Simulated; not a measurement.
# Layer-resolved density of states of CO/Os(0001)

The density of states of CO/Os(0001), projected onto the atoms of each layer (PBEsol, 7 × 7 k-points in the plane). Symbols along the top name the layers, the dashed line is the Fermi level. The brightest or darkest 1 % of values share one colour.

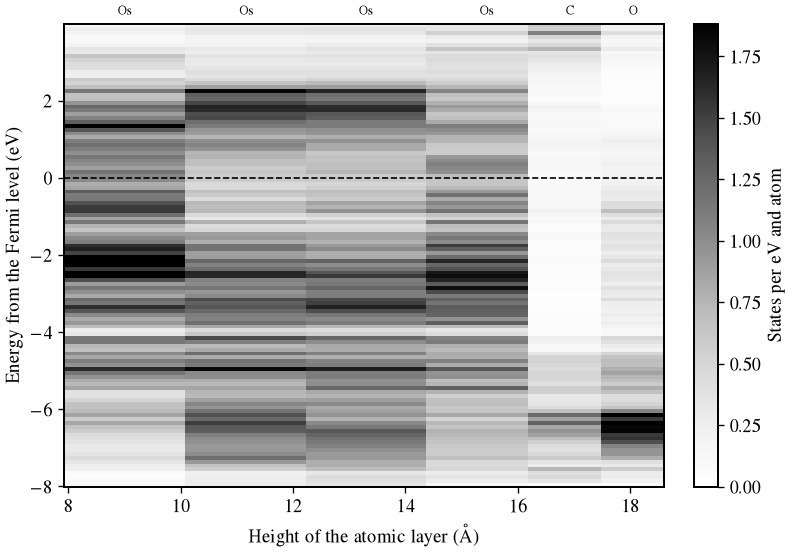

The filled O states in this window gather around −6.5 eV: 44 % of them lie within 0.75 eV of it. Within 1 eV of the Fermi level the Os layer at 9.0 Å has the most states, 1.13 per eV and atom, and the C layer at 16.9 Å the fewest, 0.14. There is one CO to 13.0 Å² of surface. CO sits on the upper face alone, in hcp hollows; whether it would rather sit elsewhere isn't told here. The lower face is bare. Spin–orbit coupling is left out.

Unless a measurement is named, the values are calculated.

Measured cost: 15 min on 4 threads of Arm Neoverse V1, shared host (relaxation of atoms and DOS, PBEsol, Os8CO, 20 atoms, k-mesh 7×7×1, cutoff 420 eV).
